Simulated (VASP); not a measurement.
# SnSe monolayer and its bilayer, part 3 of 7

Aim: relax SnSe monolayer, place its levels against the vacuum, then find how two sheets stack and bind.

VASP 6.6.1, plane waves and PAW; the level of theory is named at each step.

So far. Step 3 (A second relaxation): The start already met the threshold, so nothing moved. Step 4 (Vacuum level and density of states): The vacuum level lies 4.48 eV above the highest filled level at the upper face; both faces agree, as the slab has next to no dipole.

### 5. The slab in a field, field -0.1

Level of this step: PBE with D3(BJ); plane waves and PAW (Sn, Se) (VASP).

A field across the slab, with the atoms held, gives the electronic response: the dipole changes linearly with the field, and the energy has a linear term from the slab's own dipole and a quadratic one from its polarisability.

Input file INCAR:

```
SYSTEM = SnSe
PREC = Normal
ENCUT = 350
EDIFF = 1E-06
NELM = 120
ISMEAR = 0
SIGMA = 0.03
LREAL = .FALSE.
ALGO = Fast
GGA = PE
IVDW = 12
NBANDS = 16
LORBIT = 11
LWAVE = .FALSE.
LCHARG = .FALSE.
KPAR = 4
IDIPOL = 3
LDIPOL = .TRUE.
DIPOL = 0.5 0.5 0.5
EFIELD = -0.1
```

Input file POSCAR:

```
SnSe
1.0
    4.4899724930      0.0000000000      0.0000000000
    0.0000000000      4.2689688995      0.0000000000
    0.0000000000      0.0000000000     22.0000000000
Sn Se
2 2
Direct
    0.0963822206      0.0000000000      0.5652329923
    0.5963822206      0.5000000000      0.4347670077
    0.5236177794      0.5000000000      0.5577094421
    0.0236177794      0.0000000000      0.4422905579
```

Input file KPOINTS:

```
Automatic mesh
0
Gamma
7 7 1
0 0 0
```

The projector-augmented-wave data sets are Sn and Se (PBE family, release 64).

Started as:

```bash
$ mpirun -np 4 vasp_std
```

The log of the run:

```text
[... set-up lines as in an earlier step ...]
 entering main loop
       N       E                     dE             d eps       ncg     rms          rms(c)
DAV:   1     0.115970206660E+03    0.11597E+03   -0.48708E+03   512   0.619E+02
DAV:   2    -0.745900234342E-01   -0.11604E+03   -0.11132E+03   824   0.130E+02
DAV:   3    -0.164016964395E+02   -0.16327E+02   -0.16193E+02   704   0.574E+01
DAV:   4    -0.168167461879E+02   -0.41505E+00   -0.41373E+00   656   0.111E+01
DAV:   5    -0.168254154587E+02   -0.86693E-02   -0.86476E-02   680   0.144E+00    0.454E+00
RMM:   6    -0.162995648351E+02    0.52585E+00   -0.72810E-01   528   0.328E+00    0.270E+00
RMM:   7    -0.162731377423E+02    0.26427E-01   -0.30824E-01   569   0.221E+00    0.116E+00
RMM:   8    -0.162592897757E+02    0.13848E-01   -0.38756E-02   596   0.999E-01    0.176E-01
RMM:   9    -0.162563695726E+02    0.29202E-02   -0.60398E-03   647   0.403E-01    0.102E-01
RMM:  10    -0.162544148041E+02    0.19548E-02   -0.38097E-03   636   0.250E-01    0.620E-02
RMM:  11    -0.162541037734E+02    0.31103E-03   -0.12209E-03   651   0.145E-01    0.298E-02
RMM:  12    -0.162549188665E+02   -0.81509E-03   -0.54618E-04   607   0.980E-02    0.181E-02
RMM:  13    -0.162555452074E+02   -0.62634E-03   -0.17825E-04   627   0.559E-02    0.969E-03
RMM:  14    -0.162559844392E+02   -0.43923E-03   -0.81411E-05   651   0.374E-02    0.685E-03
RMM:  15    -0.162561996308E+02   -0.21519E-03   -0.25025E-05   635   0.202E-02    0.360E-03
RMM:  16    -0.162562943014E+02   -0.94671E-04   -0.78174E-06   574   0.103E-02    0.206E-03
RMM:  17    -0.162563340285E+02   -0.39727E-04   -0.35153E-06   566   0.638E-03    0.890E-04
RMM:  18    -0.162563425314E+02   -0.85028E-05   -0.13006E-06   476   0.345E-03    0.359E-04
RMM:  19    -0.162563482204E+02   -0.56890E-05   -0.54161E-07   444   0.239E-03    0.171E-04
RMM:  20    -0.162563495171E+02   -0.12967E-05   -0.12963E-07   323   0.158E-03    0.129E-04
RMM:  21    -0.162563515070E+02   -0.19899E-05   -0.12575E-07   362   0.152E-03    0.683E-05
RMM:  22    -0.162563519471E+02   -0.44007E-06   -0.23597E-08   209   0.121E-03
   1 F= -.17203854E+02 E0= -.17203854E+02  d E =-.159310E-18
```

Run time: 16 s. Hardware: 4 MPI ranks of AMD EPYC 9R14 (Zen 4), shared host; peak memory 0.93 GiB.

OUTCAR, selected parts (step 5):

```text
   NELECT =      20.0000    total number of electrons

 dipolmoment           0.000000      0.000000     -0.058144 electrons x Angstroem

 E-fermi :  -2.2069

 k-point     1 :       0.0000    0.0000    0.0000
  band No.  band energies     occupation
    ...
      6      -5.3087      2.00000
      7      -5.1965      2.00000
      8      -3.9930      2.00000
      9      -3.9911      2.00000
     10      -2.6734      2.00000
     11      -0.8484      0.00000
     12       0.8315      0.00000
     13       1.2504      0.00000
     14       1.4643      0.00000
     15       1.7834      0.00000
    ...

 Edisp (eV)   -0.94750

  Total      -0.01670     0.01397     0.01517     0.00000     0.00000     0.00768
  in kB      -0.06346     0.05307     0.05763     0.00000     0.00000     0.02917
  external pressure =        0.02 kB  Pullay stress =        0.00 kB

 POSITION                                       TOTAL-FORCE (eV/Angst)
 -----------------------------------------------------------------------------------
      0.43275      0.00000     12.43513         0.007846      0.000000      0.025965
      2.67774      2.13448      9.56487         0.010550      0.000000      0.021754
      2.35103      2.13448     12.26961        -0.004643      0.000000     -0.013174
      0.10604      0.00000      9.73039        -0.013753      0.000000     -0.034544
 -----------------------------------------------------------------------------------
    total drift:                                0.000376     -0.000000      0.000030

  FREE ENERGIE OF THE ION-ELECTRON SYSTEM (eV)
  ---------------------------------------------------
  free  energy   TOTEN  =       -17.2038540264 eV

  energy  without entropy=      -17.2038540264  energy(sigma->0) =      -17.20385403

 vacuum level on the upper side and lower side of the slab         2.797         1.224

[... 9 parts as in an earlier step ...]

[... 8 further parts left out ...]
```

This step gave:

| Item | Value |
| --- | --- |
| electronic cycles | 22 |
| Fermi energy | -2.207 eV |
| dipole moment | 0, 0, -0.05814 e·Å |

VASP counts the dipole in electrons times Å, so a positive number points the physical dipole along −c. A positive EFIELD is likewise a physical field along −c.

Energy at zero smearing: -17.20385 eV.

### 6. The slab in a field, field 0.1

INCAR, as its differences from that of step 5:

```diff
@@ -19,2 +19,2 @@
 DIPOL = 0.5 0.5 0.5
-EFIELD = -0.1
+EFIELD = 0.1
```

POSCAR is that of step 5.

KPOINTS is that of step 5.

Started as:

```bash
$ mpirun -np 4 vasp_std
```

The log of the run:

```text
[... set-up lines as in an earlier step ...]
 entering main loop
       N       E                     dE             d eps       ncg     rms          rms(c)
DAV:   1     0.116253913293E+03    0.11625E+03   -0.48687E+03   512   0.619E+02
DAV:   2     0.751424349415E+00   -0.11550E+03   -0.11011E+03   760   0.130E+02
DAV:   3    -0.163462003238E+02   -0.17098E+02   -0.16951E+02   712   0.581E+01
DAV:   4    -0.168146803364E+02   -0.46848E+00   -0.46671E+00   648   0.117E+01
[...]
RMM:  20    -0.162563495868E+02   -0.13807E-05   -0.13387E-07   334   0.158E-03    0.123E-04
RMM:  21    -0.162563515243E+02   -0.19375E-05   -0.12104E-07   357   0.149E-03    0.641E-05
RMM:  22    -0.162563519787E+02   -0.45444E-06   -0.21951E-08   210   0.120E-03
   1 F= -.17203854E+02 E0= -.17203854E+02  d E =-.368739E-18
```

Elapsed: 15 s, on 4 MPI ranks; peak memory 0.94 GiB; 56 s of CPU time.

Parts of OUTCAR (step 6):

```text
 Edisp (eV)   -0.94750

  Total      -0.01671     0.01396     0.01516     0.00000     0.00000    -0.00768
  in kB      -0.06348     0.05303     0.05758     0.00000     0.00000    -0.02916
  external pressure =        0.02 kB  Pullay stress =        0.00 kB

 POSITION                                       TOTAL-FORCE (eV/Angst)
 -----------------------------------------------------------------------------------
      0.43275      0.00000     12.43513         0.010548      0.000000     -0.021754
      2.67774      2.13448      9.56487         0.007847      0.000000     -0.025965
      2.35103      2.13448     12.26961        -0.013748      0.000000      0.034546
      0.10604      0.00000      9.73039        -0.004646      0.000000      0.013174
 -----------------------------------------------------------------------------------
    total drift:                                0.000382     -0.000000     -0.000026

  FREE ENERGIE OF THE ION-ELECTRON SYSTEM (eV)
  ---------------------------------------------------
  free  energy   TOTEN  =       -17.2038540581 eV

  energy  without entropy=      -17.2038540581  energy(sigma->0) =      -17.20385406

[... 2 parts as in an earlier step ...]

[... 1 further part left out ...]
[key lines of the parts left out:]
E-fermi :  -2.2090
```

This step gave:

```yaml
fermi_energy: -2.209 eV
dipole_moment: 0, 0, 0.05815 e·Å
```

Energy at zero smearing: -17.20385 eV.

### 7. With spin-orbit coupling

This step: PBE with D3(BJ), spin-orbit coupling; plane waves and PAW (Sn, Se) (VASP 6.6.1).

For heavy elements spin-orbit coupling shifts the highest filled levels.

INCAR, as its differences from that of step 6:

```diff
@@ -11,4 +11,8 @@
 IVDW = 12
-NBANDS = 16
-LORBIT = 11
+LNONCOLLINEAR = .TRUE.
+MAGMOM = 0 0 0 0 0 0 0 0 0 0 0 0
+NBANDS = 32
+GGA_COMPAT = .FALSE.
+LASPH = .TRUE.
+LSORBIT = .TRUE.
 LWAVE = .FALSE.
@@ -19,2 +23 @@
 DIPOL = 0.5 0.5 0.5
-EFIELD = 0.1
```

POSCAR is that of step 6.

KPOINTS is that of step 6.

Input file KPOINTS_OPT:

```
Line mode
14
Line-mode
Reciprocal
  0.00000000   0.00000000   0.00000000 GAMMA
 -0.50000000   0.00000000   0.00000000 X

 -0.50000000   0.00000000   0.00000000 X
 -0.50000000  -0.50000000   0.00000000 S

 -0.50000000  -0.50000000   0.00000000 S
  0.00000000  -0.50000000   0.00000000 Y

  0.00000000  -0.50000000   0.00000000 Y
  0.00000000   0.00000000   0.00000000 GAMMA

  0.00000000   0.00000000   0.00000000 GAMMA
 -0.50000000  -0.50000000   0.00000000 S
```

Started as:

```bash
$ mpirun -np 4 vasp_ncl
```

The log of the run:

```text
[... set-up lines as in an earlier step ...]
 entering main loop
       N       E                     dE             d eps       ncg     rms          rms(c)
DAV:   1     0.123385704247E+03    0.12339E+03   -0.45899E+03  1792   0.618E+02
DAV:   2     0.501167025790E+01   -0.11837E+03   -0.11352E+03  2720   0.134E+02
DAV:   3    -0.159660473019E+02   -0.20978E+02   -0.20648E+02  2248   0.616E+01
DAV:   4    -0.168666483982E+02   -0.90060E+00   -0.89311E+00  2208   0.157E+01
DAV:   5    -0.168884026790E+02   -0.21754E-01   -0.21717E-01  2288   0.226E+00    0.456E+00
RMM:   6    -0.163897454840E+02    0.49866E+00   -0.68895E-01  1826   0.322E+00    0.271E+00
RMM:   7    -0.163642185792E+02    0.25527E-01   -0.28142E-01  1951   0.214E+00    0.127E+00
RMM:   8    -0.163523395378E+02    0.11879E-01   -0.17166E-02  2200   0.752E-01    0.565E-01
RMM:   9    -0.163492962062E+02    0.30433E-02   -0.10210E-02  2225   0.507E-01    0.146E-01
RMM:  10    -0.163479072282E+02    0.13890E-02   -0.29015E-03  2238   0.242E-01    0.834E-02
RMM:  11    -0.163461797087E+02    0.17275E-02   -0.30673E-03  2314   0.216E-01    0.382E-02
RMM:  12    -0.163465683183E+02   -0.38861E-03   -0.78174E-04  2267   0.111E-01    0.350E-02
RMM:  13    -0.163474119511E+02   -0.84363E-03   -0.44252E-04  2122   0.747E-02    0.154E-02
RMM:  14    -0.163476005025E+02   -0.18855E-03   -0.96110E-05  2190   0.370E-02    0.136E-02
RMM:  15    -0.163479483957E+02   -0.34789E-03   -0.41301E-05  2324   0.265E-02    0.403E-03
RMM:  16    -0.163480517334E+02   -0.10334E-03   -0.85686E-06  2163   0.114E-02    0.411E-03
RMM:  17    -0.163481395184E+02   -0.87785E-04   -0.34533E-06  2052   0.660E-03    0.180E-03
RMM:  18    -0.163481828795E+02   -0.43361E-04   -0.25435E-06  2088   0.502E-03    0.658E-04
RMM:  19    -0.163481960734E+02   -0.13194E-04   -0.68650E-07  1713   0.249E-03    0.349E-04
RMM:  20    -0.163482030657E+02   -0.69922E-05   -0.48579E-07  1786   0.216E-03    0.171E-04
RMM:  21    -0.163482043319E+02   -0.12662E-05   -0.11890E-07  1232   0.126E-03    0.203E-04
RMM:  22    -0.163482069280E+02   -0.25961E-05   -0.16500E-07  1526   0.134E-03    0.115E-04
RMM:  23    -0.163482072145E+02   -0.28648E-06   -0.15146E-08   894   0.877E-04
   1 F= -.17295709E+02 E0= -.17295709E+02  d E =-.726608E-20  mag=     0.0000    -0.0000     0.0000
 Start KPOINTS_OPT (optional k-point list driver)
k-point batch [1-28\70]
       N       E                     dE             ncg
DAV:   1    -0.423891645643E+03   -0.85557E+04     1808
DAV:   2    -0.354689697525E+04   -0.31230E+04     2744
DAV:   3    -0.409538958531E+04   -0.54849E+03     2272
DAV:   4    -0.411790252869E+04   -0.22513E+02     2224
DAV:   5    -0.411845404675E+04   -0.55152E+00     2296
DAV:   6    -0.411846852313E+04   -0.14476E-01     2232
DAV:   7    -0.411846905454E+04   -0.53141E-03     2336
DAV:   8    -0.411846908130E+04   -0.26768E-04     2184
DAV:   9    -0.411846908280E+04   -0.14923E-05     1608
DAV:  10    -0.411846908290E+04   -0.10578E-06     1392
[...]
k-point batch [57-70\70]
       N       E                     dE             ncg
DAV:   1     0.212177979599E+04   -0.38483E+04      896
DAV:   2     0.507362992824E+03   -0.16144E+04     1312
DAV:   3     0.230454264859E+03   -0.27691E+03     1112
DAV:   4     0.218680466056E+03   -0.11774E+02     1200
DAV:   5     0.218424977473E+03   -0.25549E+00     1168
DAV:   6     0.218416017686E+03   -0.89598E-02     1232
DAV:   7     0.218415678007E+03   -0.33968E-03     1200
DAV:   8     0.218415660476E+03   -0.17531E-04     1192
DAV:   9     0.218415659513E+03   -0.96295E-06      928
```

Wall time 3.1 min (4 MPI ranks); peak memory 3.1 GiB.

From OUTCAR (step 7):

```text
   k-points           NKPTS =     28   k-points in BZ     NKDIM =     28   number of bands    NBANDS=     32

   NELECT =      20.0000    total number of electrons

 dipolmoment           0.000000      0.000000     -0.000000 electrons x Angstroem

 E-fermi :  -2.1950

 k-point     1 :       0.0000    0.0000    0.0000
  band No.  band energies     occupation
    ...
     16      -4.1531      1.00000
     17      -3.8633      1.00000
     18      -3.8633      1.00000
     19      -2.6554      1.00000
     20      -2.6554      1.00000
     21      -0.8645      0.00000
     22      -0.8645      0.00000
     23       0.8222      0.00000
     24       0.8222      0.00000
     25       1.1918      0.00000
    ...

 Edisp (eV)   -0.94750

  Total      -0.00394     0.01224     0.00399     0.00000     0.00000     0.00000
  in kB      -0.01497     0.04651     0.01515     0.00000     0.00000     0.00000
  external pressure =        0.02 kB  Pullay stress =        0.00 kB

 POSITION                                       TOTAL-FORCE (eV/Angst)
 -----------------------------------------------------------------------------------
      0.43275      0.00000     12.43513         0.015516      0.000000     -0.001489
      2.67774      2.13448      9.56487         0.015516      0.000000      0.001489
      2.35103      2.13448     12.26961        -0.015516      0.000000      0.008514
      0.10604      0.00000      9.73039        -0.015516      0.000000     -0.008514
 -----------------------------------------------------------------------------------
    total drift:                                0.000430     -0.000000      0.000000

  FREE ENERGIE OF THE ION-ELECTRON SYSTEM (eV)
  ---------------------------------------------------
  free  energy   TOTEN  =       -17.2957092938 eV

  energy  without entropy=      -17.2957092938  energy(sigma->0) =      -17.29570929

 vacuum level on the upper side and lower side of the slab         1.984         1.984

 Spin-Orbit-Coupling matrix elements
 Ion:    1  E_soc:     -0.0514110
 Ion:    2  E_soc:     -0.0514110
 Ion:    3  E_soc:     -0.0415612
 Ion:    4  E_soc:     -0.0415612

[... 7 parts as in an earlier step ...]

[... 8 further parts left out ...]
```

LASPH is switched on together with spin-orbit coupling, so the change from the scalar run holds both.

Numbers from this step:

- electronic cycles: 23
- free energy (TOTEN): -17.30 eV
- Fermi energy: -2.195 eV
- least gap on mesh and path: 1.057 eV
- least direct gap on mesh and path: 1.160 eV
- dipole moment: 0, 0, 0 e·Å

On-site spin-orbit energy by atom:

| atom | on-site spin-orbit energy (eV) |
| --- | --- |
| Sn1 | -0.0514 |
| Sn2 | -0.0514 |
| Se3 | -0.0416 |
| Se4 | -0.0416 |

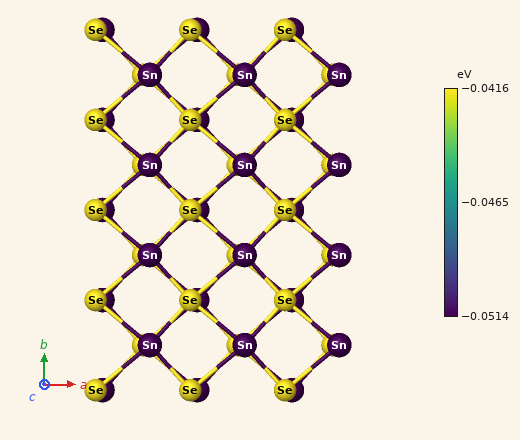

Atoms coloured by on-site spin-orbit energy. 2×3×1 cells are drawn. Some periodic images of atoms are drawn too.

The electronic bands at the labelled points (eV, zero at the valence-band top; v1 is the highest filled band, c1 the lowest empty one):

| point | v4 | v3 | v2 | v1 | c1 | c2 | c3 | c4 |
| --- | --- | --- | --- | --- | --- | --- | --- | --- |
| Γ | -1.51 | -1.51 | -0.30 | -0.30 | 1.49 | 1.49 | 3.17 | 3.17 |
| X | -0.34 | -0.34 | -0.34 | -0.34 | 1.50 | 1.50 | 1.50 | 1.50 |
| S | -1.58 | -1.58 | -1.48 | -1.48 | 3.20 | 3.20 | 3.27 | 3.27 |
| Y | -0.61 | -0.61 | -0.51 | -0.51 | 1.32 | 1.32 | 1.46 | 1.46 |
| Γ | -1.51 | -1.51 | -0.30 | -0.30 | 1.49 | 1.49 | 3.17 | 3.17 |
| S | -1.58 | -1.58 | -1.48 | -1.48 | 3.20 | 3.20 | 3.27 | 3.27 |

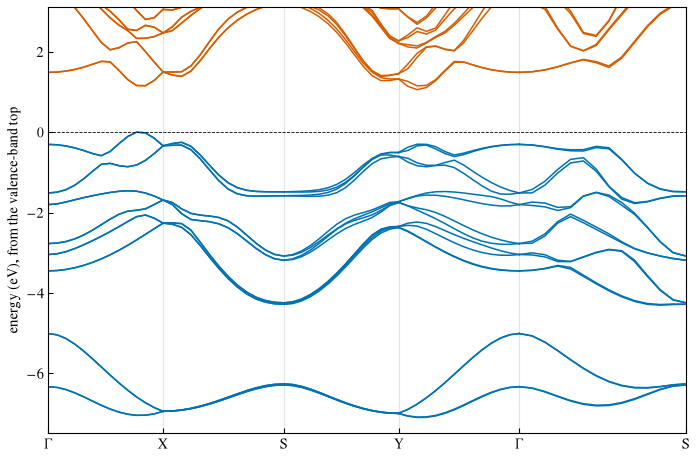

Electronic bands along the path; lines of filled and empty bands in two colours.

[end of part 3 of 7]

[Lines on the potential files, build, host, timing and source positions are cut from VASP's logs without a mark.]

[Logs are printed without paths, hosts, clocks, repeated set-up lines and the standing remarks that a program may print on its own settings, such as how far it seeks lower states.]

[Hosts, paths, dates, database ids (printed as entryN), source tags and the programs' standing remarks are cut or masked in the printed files.]

[Runs that stopped without an error message from VASP are left out.]

[In band tables of VASP the shares of atoms and orbitals are scaled to a sum of 1 inside the atoms' spheres.]
